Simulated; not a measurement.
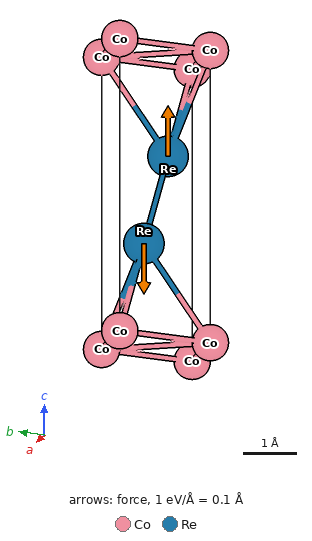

Starting geometry of a crystal of CoRe$_{2}$ (a generated structure, set up in P-3m1) (coarse preliminary run) with the computed forces as orange arrows. Style: ball-and-stick. Shown: the cell of the calculation, from a free direction.

Computed with an electronic-structure code, DFT PBE, scalar-relativistic, plane waves, PAW. Set-up: plane-wave cutoff 420 eV; k-point mesh 12 × 12 × 4; occupations gaussian; smearing width 0.1 eV; collinear spin; cell and atoms relaxed; force threshold 0.04 eV/Å; at most 70 steps.

Question: Is this structure relaxed? If not, where do the atoms go?

Answer: It isn't relaxed: the largest force vector, on Re atoms, is 10.05 eV/Å. The atoms end up moving mostly along the starting forces (cosine between the two patterns 1.00). After 9 accepted moves (11 points after the start) the energy has fallen by 5955 meV per atom. The largest force component goes from 10 to 0.024 eV/Å. The pressure goes from 522.45 to −0.15 GPa. The SCF was repeated twice at an unchanged geometry on a basis and grid sized afresh for the cell, which shifted the energy by 181 meV per atom at most. The largest moves relative to the cell, 0.079 Å, are those of Re atoms. Co stays in place. The volume changes by +67.9 %, with a = b 2.230 → 2.689 Å (+20.6 %), c 5.667 → 6.543 Å (+15.5 %). Near-neighbour distances that change, for instance: Re–Re 2.286 → 2.807 Å, Co–Co 2.230 → 2.689 Å, Re–Re 2.230 → 2.689 Å, Co–Re 2.286 → 2.614 Å. The space group stays P-3m1 (No. 164). The program noted that the starting moments weren't kept. The run may lie on a higher electronic state than the lowest, so the end point isn't shown to be the ground-state structure.

The PBE cell relaxation behind this (3 atoms in its input) took 1.8 min (wall time) on one thread of Arm Neoverse V2, with a peak memory of 0.44 GiB. Command: `dft run input.yaml --threads 1 --pin off --max-ram 2560MiB --backend cpu --events-out ev --progress --plain --runs-dir out`. The host was shared, so the time is rough. The program was a development build.
